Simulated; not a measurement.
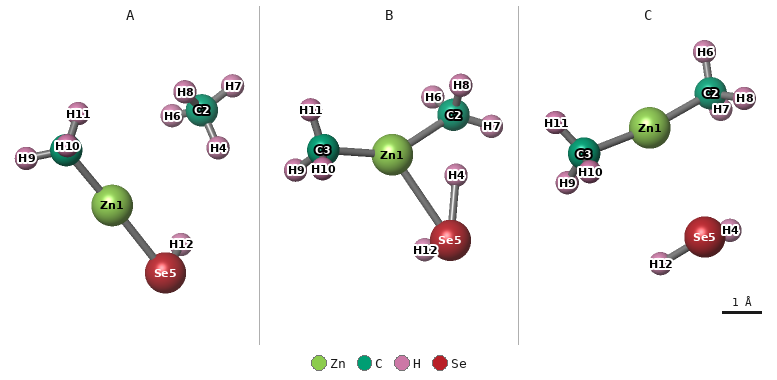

Three geometries of C$_{2}$H$_{8}$SeZn: a saddle point and the two relaxed ends that it joins, in shuffled order. The picture is a ball-and-stick view, seen at a tilt. Sticks join atoms that are closer than about 1.2 times the sum of their covalent radii (a little more with hydrogen).

Stationary points at PBE0-D4/def2-TZVP, single-point energies with CCSD(T)/CBS (def2-TZVPP where no basis is named). The energies are electronic, without zero-point or thermal terms, and both ends are the relaxed geometries reached downhill from the saddle, with any fragments still in contact. CCSD(T)/CBS stands for a frozen core with 3s3p of Cu, Zn: MP2 correlation extrapolated from def2-TZVPP and def2-QZVPP, CCSD(T) minus MP2 from the smaller set.

Q: Which frame is the transition state, what reaction does it lead through, and what barrier is to be expected?

A: Frame B is the saddle point. Counted by bonded pieces, C holds C₂H₆Zn + H₂Se and A holds CH₄ + CH₄SeZn. From C over the saddle to A, bonds form: Zn1–Se5 (3.16 → 2.68 → 2.30 Å), C2–H4 (3.59 → 1.58 → 1.09 Å). Bonds break: Zn1–C2 (1.95 → 2.10 → 3.56 Å), H4–Se5 (1.47 → 1.73 → 3.51 Å). The saddle has one imaginary mode, 1034i cm⁻¹. The end A keeps a soft imaginary mode of 29i cm⁻¹, so it isn't quite a minimum. With CCSD(T)/CBS the barrier is 82.0 kJ/mol from C and 215.4 kJ/mol from A, and A lies 133.4 kJ/mol below C.

Time and hardware: 3 of the runs behind this (PBE0-D4/def2-TZVP vibrational analysis; inputs of 12 atoms) needed 64 to 74 s of wall time each, on one NVIDIA H100 GPU, with 4 threads of AMD EPYC 7R13. Launch command: `dft run in.yaml --threads 4 --pin off --events-out ev --progress --plain --max-ram 41984MiB --backend cuda --devices 0, --max-vram 37GiB`. The hosts and some GPUs were shared, and the program was a development build.
